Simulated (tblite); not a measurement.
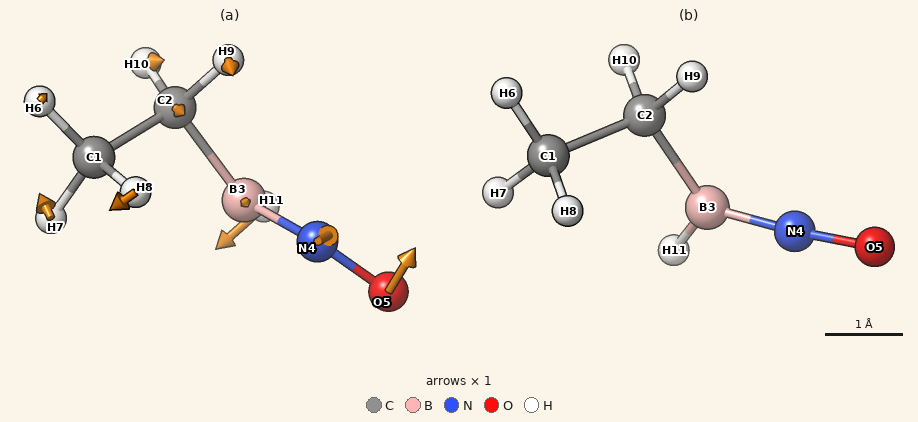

The structure of C2H6BNO before (left) and after (right) a relaxation, at one scale. The orange arrows give the displacements, at their true length.

Style: ball-and-stick. Shown from a free direction.

Theory: GFN2-xTB geometry optimisation, gas phase (tblite 0.8.0). 

### Summarise the run.

After 99 geometry steps the energy has fallen by 181.5 kJ/mol. H11 moves most after the best rigid fit: 0.87 Å. By element the largest moves are H 0.87 Å, O 0.75 Å, N 0.63 Å, C 0.21 Å, B 0.13 Å. Among the contacts that change: B3–N4 1.505 → 1.296 Å, C2–H9 1.134 → 1.089 Å, C1–H7 1.117 → 1.087 Å, C2–B3 1.601 → 1.628 Å. Among the angles between lasting bonds that change: B3–N4–O5 120.9° → 175.0°, C1–C2–B3 105.0° → 111.1°, B3–C2–H9 105.0° → 111.1°. The run took 0.57 s on 1 thread of Arm Neoverse N1, on a shared host.
